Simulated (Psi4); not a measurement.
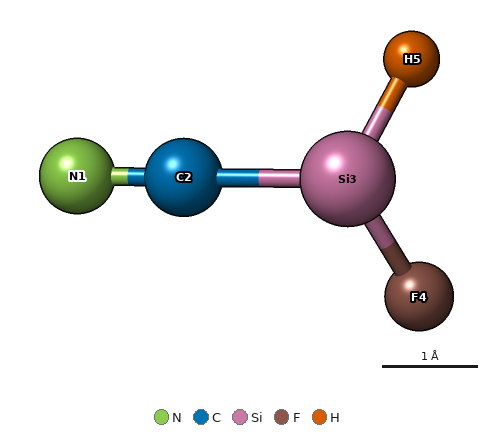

The structure (ball-and-stick view, seen on its broad side; atoms are numbered from 1 in the order of the input). Bond lengths as drawn: C–N 1.15 Å, C–Si 1.84 Å, F–Si 1.59 Å and H–Si 1.48 Å.

**Single-point calculation, with input and output: CHFNSi**

System: CHFNSi, multiplicity 2, SMILES N#C[SiH]F.
Method: r2SCAN/def2-SVPD, UKS (Psi4 1.11).

The geometry comes from this level: PBE0-D4/def2-TZVP.

## Input file (chfnsi.in)
```
memory 1600 mb

molecule geom {
  0 2
  N      1.347400    -1.164000     1.391300
  C      0.713800    -0.590000     0.616200
  Si    -0.146100     0.297600    -0.743500
  F     -1.590300    -0.347100    -0.917700
  H     -0.274900     1.730000    -0.387600
  symmetry c1
}

set globals {
  basis def2-SVPD
  reference uks
  scf_type df
  guess sad
}

E, wfn = energy('r2scan', return_wfn=True)
```

Hardware: 1 thread of Intel Xeon (Sapphire Rapids), 16 GiB of memory available, shared host.

Launched with:
```bash
psi4 -n 1 chfnsi.in chfnsi.out
```

## What the program printed
```
Psi4 1.11 release

   => Loading Basis Set <=

    Name: DEF2-SVPD
    Role: ORBITAL
    Keyword: BASIS

         ---------------------------------------------------------
                                   SCF
                              UKS Reference
                        1 Threads,   1525 MiB Core
         ---------------------------------------------------------

  ==> Geometry <==

    Molecular point group: c1
    Full point group: C1

    Geometry (in Angstrom), charge = 0, multiplicity = 2:

       Center              X                  Y                   Z               Mass
    ------------   -----------------  -----------------  -----------------  -----------------
         N            1.443962547199    -0.894970836370     1.550105709956    14.003074004430
         C            0.810362547199    -0.320970836370     0.775005709956    12.000000000000
         SI          -0.049537452801     0.566629163630    -0.584694290044    27.976926534650
         F           -1.493737452801    -0.078070836370    -0.758894290044    18.998403162730
         H           -0.178337452801     1.999029163630    -0.228794290044     1.007825032230

  Running in c1 symmetry.

  Rotational constants: A =      0.72231  B =      0.11665  C =      0.10200 [cm^-1]
  Rotational constants: A =  21654.16543  B =   3497.17110  C =   3057.91413 [MHz]
  Nuclear repulsion =  130.764801251187777

  Charge       = 0
  Multiplicity = 2
  Electrons    = 37
  Nalpha       = 19
  Nbeta        = 18

  ==> Algorithm <==

  SCF Algorithm Type is DF.
  DIIS enabled.
  MOM disabled.
  Fractional occupation disabled.
  Guess Type is SAD.
  Energy threshold   = 1.00e-06
  Density threshold  = 1.00e-06
  Integral threshold = 1.00e-12

  ==> Primary Basis <==

  Basis Set: DEF2-SVPD
    Blend: DEF2-SVPD
    Number of shells: 39
    Number of basis functions: 95
    Number of Cartesian functions: 103
    Spherical Harmonics?: true
    Max angular momentum: 2

  ==> DFT Potential <==

   => LibXC <=

    Version 7.1.2

   => Composite Functional: R2SCAN <=

    r2SCAN Meta-GGA XC Functional  (0.1021/acs.jpclett.0c02405)

    Deriv               =              1
    GGA                 =           TRUE
    Meta                =           TRUE

    Exchange Hybrid     =          FALSE
    MP2 Hybrid          =          FALSE

   => Exchange Functionals <=

    1.0000   XC_MGGA_X_R2SCAN

   => Correlation Functionals <=

    1.0000   XC_MGGA_C_R2SCAN

   => LibXC Density Thresholds  <==

    XC_MGGA_C_R2SCAN:  1.00E-15
    XC_MGGA_X_R2SCAN:  1.00E-11

   => Molecular Quadrature <=

    Radial Scheme          =       TREUTLER
    Pruning Scheme         =           NONE
    Nuclear Scheme         =       TREUTLER

    Blocking Scheme        =         OCTREE
    BS radius alpha        =              1
    Pruning alpha          =              1
    Radial Points          =             75
    Spherical Points       =            302
    Total Points           =         109673
    Total Blocks           =            876
    Max Points             =            255
    Max Functions          =             94
    Weights Tolerance      =       1.00E-15

   => Loading Basis Set <=

    Name: (DEF2-SVPD AUX)
    Role: JKFIT
    Keyword: DF_BASIS_SCF

  ==> Integral Setup <==

  DFHelper Memory: AOs need 0.028 GiB; user supplied 0.475 GiB.
  SCF_SUBTYPE=INCORE selected. In-core MEM_DF algorithm will be used.
  Using in-core AOs.

  ==> MemDFJK: Density-Fitted J/K Matrices <==

    J tasked:                   Yes
    K tasked:                    No
    wK tasked:                   No
    Memory [MiB]:               486
    Algorithm:                 Core
    Schwarz Cutoff:           1E-12
    Mask sparsity (%):       0.7091
    Fitting Condition:        1E-10

   => Auxiliary Basis Set <=

  Basis Set: (DEF2-SVPD AUX)
    Blend: DEF2-UNIVERSAL-JKFIT
    Number of shells: 119
    Number of basis functions: 375
    Number of Cartesian functions: 450
    Spherical Harmonics?: true
    Max angular momentum: 4

  Cached 100.0% of DFT collocation blocks in 0.643 [GiB].

  Minimum eigenvalue in the overlap matrix is 3.7882658000E-04.
  Reciprocal condition number of the overlap matrix is 5.6781518255E-05.
    Using symmetric orthogonalization.

  ==> Pre-Iterations <==

  SCF Guess: Superposition of Atomic Densities via on-the-fly atomic UHF (no occupation information).

   -------------------------
    Irrep   Nso     Nmo
   -------------------------
     A         95      95
   -------------------------
    Total      95      95
   -------------------------

  ==> Iterations <==

                           Total Energy        Delta E     RMS |[F,P]|

   @DF-UKS iter SAD:  -481.87090047588111   -4.81871e+02   0.00000e+00
   @DF-UKS iter   1:  -482.20175515816476   -3.30855e-01   6.93400e-03 ADIIS/DIIS
   @DF-UKS iter   2:  -480.50582737547779    1.69593e+00   1.71843e-02 ADIIS/DIIS
   @DF-UKS iter   3:  -482.31671791953181   -1.81089e+00   5.08724e-03 ADIIS/DIIS
   @DF-UKS iter   4:  -482.41259820749298   -9.58803e-02   2.17161e-03 ADIIS/DIIS
   @DF-UKS iter   5:  -482.43078574458889   -1.81875e-02   3.13418e-04 ADIIS/DIIS
   @DF-UKS iter   6:  -482.43131604770974   -5.30303e-04   1.37165e-04 ADIIS/DIIS
   @DF-UKS iter   7:  -482.43137678767505   -6.07400e-05   8.06895e-05 DIIS
   @DF-UKS iter   8:  -482.43140028820000   -2.35005e-05   1.61384e-05 DIIS
   @DF-UKS iter   9:  -482.43140196148926   -1.67329e-06   4.51949e-06 DIIS
   @DF-UKS iter  10:  -482.43140213685763   -1.75368e-07   1.34596e-06 DIIS
   @DF-UKS iter  11:  -482.43140216504287   -2.81852e-08   6.13319e-07 DIIS
  Energy and wave function converged.

  ==> Post-Iterations <==

   Electrons on quadrature grid:
      Nalpha   =   18.9999700472 ; deviation = -2.995e-05
      Nbeta    =   17.9999707697 ; deviation = -2.923e-05
      Ntotal   =   36.9999408169 ; deviation = -5.918e-05

   @Spin Contamination Metric:   4.179508136E-03
   @S^2 Expected:                7.500000000E-01
   @S^2 Observed:                7.541795081E-01
   @S   Expected:                5.000000000E-01
   @S   Observed:                5.000000000E-01

    Orbital Energies [Eh]
    ---------------------

    Alpha Occupied:

       1A    -65.926086     2A    -24.536926     3A    -14.205914
       4A    -10.094366     5A     -5.306978     6A     -3.654533
       7A     -3.653277     8A     -3.649962     9A     -1.173517
      10A     -0.886494    11A     -0.593597    12A     -0.495364
      13A     -0.455819    14A     -0.444829    15A     -0.397544
      16A     -0.358941    17A     -0.348715    18A     -0.344075
      19A     -0.245221

    Alpha Virtual:

      20A     -0.086964    21A     -0.054262    22A      0.009641
      23A      0.025987    24A      0.029100    25A      0.087899
      26A      0.099651    27A      0.122868    28A      0.143725
      29A      0.153996    30A      0.173513    31A      0.184968
      32A      0.207768    33A      0.230103    34A      0.247203
      35A      0.250727    36A      0.268217    37A      0.275011
      38A      0.279736    39A      0.299034    40A      0.307633
      41A      0.339963    42A      0.379076    43A      0.384679
      44A      0.407671    45A      0.443282    46A      0.453604
      47A      0.469154    48A      0.481518    49A      0.517981
      50A      0.543311    51A      0.577416    52A      0.613086
      53A      0.631692    54A      0.645994    55A      0.666571
      56A      0.682820    57A      0.690643    58A      0.724630
      59A      0.729317    60A      0.802954    61A      0.830201
      62A      0.854260    63A      0.887701    64A      0.914389
      65A      0.948564    66A      0.988610    67A      1.012088
      68A      1.050904    69A      1.130009    70A      1.196217
      71A      1.243887    72A      1.260530    73A      1.423110
      74A      1.460325    75A      1.548978    76A      1.694941
      77A      1.728267    78A      1.740093    79A      1.784745
      80A      1.793473    81A      1.831805    82A      1.851060
      83A      2.083981    84A      2.162352    85A      2.445116
      86A      2.446256    87A      2.734036    88A      2.914157
      89A      2.920371    90A      3.297840    91A      3.302936
      92A      3.313533    93A      3.360519    94A      3.506409
      95A      3.557738

    Beta Occupied:

       1A    -65.922681     2A    -24.534086     3A    -14.203353
       4A    -10.094516     5A     -5.303957     6A     -3.650672
       7A     -3.647410     8A     -3.645556     9A     -1.169065
      10A     -0.882443    11A     -0.579762    12A     -0.490562
      13A     -0.450104    14A     -0.434722    15A     -0.389228
      16A     -0.350388    17A     -0.347114    18A     -0.339464

    Beta Virtual:

      19A     -0.151823    20A     -0.075838    21A     -0.030929
      22A      0.034016    23A      0.038479    24A      0.044271
      25A      0.101304    26A      0.109279    27A      0.131247
      28A      0.152630    29A      0.163845    30A      0.180516
      31A      0.198193    32A      0.219166    33A      0.232724
      34A      0.257985    35A      0.262283    36A      0.274727
      37A      0.282086    38A      0.288977    39A      0.306658
      40A      0.314308    41A      0.347093    42A      0.389138
      43A      0.394395    44A      0.414685    45A      0.450273
      46A      0.460883    47A      0.480868    48A      0.503944
      49A      0.530354    50A      0.553277    51A      0.585800
      52A      0.622161    53A      0.644201    54A      0.665547
      55A      0.674380    56A      0.689718    57A      0.693789
      58A      0.739569    59A      0.741930    60A      0.820793
      61A      0.841678    62A      0.865221    63A      0.901989
      64A      0.927118    65A      0.957639    66A      1.004308
      67A      1.021460    68A      1.063896    69A      1.133938
      70A      1.202663    71A      1.252305    72A      1.270193
      73A      1.433885    74A      1.467134    75A      1.556728
      76A      1.702074    77A      1.734237    78A      1.745014
      79A      1.785643    80A      1.796865    81A      1.838022
      82A      1.856702    83A      2.093274    84A      2.173117
      85A      2.455281    86A      2.456395    87A      2.738898
      88A      2.917781    89A      2.926683    90A      3.306309
      91A      3.310162    92A      3.321888    93A      3.365016
      94A      3.511448    95A      3.565621

    Final Occupation by Irrep:
              A
    DOCC [    18 ]
    SOCC [     1 ]
    NA   [    19 ]
    NB   [    18 ]

  @DF-UKS Final Energy:  -482.43140216504287

   => Energetics <=

    Nuclear Repulsion Energy =            130.7648012511877766
    One-Electron Energy =                -924.9890387970647225
    Two-Electron Energy =                 355.6668404580599372
    DFT Exchange-Correlation Energy =     -43.8740050772258812
    Empirical Dispersion Energy =           0.0000000000000000
    VV10 Nonlocal Energy =                  0.0000000000000000
    Total Energy =                       -482.4314021650428685

  UHF NO Occupations:
  HONO-2 :   17  A 1.9996517
  HONO-1 :   18  A 1.9985766
  HONO-0 :   19  A 1.0000000
  LUNO+0 :   20  A 0.0014234
  LUNO+1 :   21  A 0.0003483
  LUNO+2 :   22  A 0.0001684
  LUNO+3 :   23  A 0.0000888

Computation Completed

Properties will be evaluated at   0.000000,   0.000000,   0.000000 [a0]

Properties computed using the SCF density matrix

 Multipole Moments:

 ------------------------------------------------------------------------------------
     Multipole            Electronic (a.u.)      Nuclear  (a.u.)        Total (a.u.)
 ------------------------------------------------------------------------------------

 L = 1.  Multiply by 2.5417464519 to convert [e a0] to [Debye]
 Dipole X            :         -1.4781364            1.2366637           -0.2414727
 Dipole Y            :         -1.1385737            1.9626300            0.8240563
 Dipole Z            :         -1.2922999            0.4841691           -0.8081308
 Magnitude           :                                                    1.1791748

 ------------------------------------------------------------------------------------

	total time  =         12 seconds =       0.20 minutes

    Psi4 run time: 0:00:12.60
```

## Summary

- outcome: converged
- total energy: −482.431402 hartree
- basis functions: 95
- ⟨S²⟩: 0.754
- dipole moment: 3.00 D
- wall time: 14 s
- peak memory: 0.89 GiB
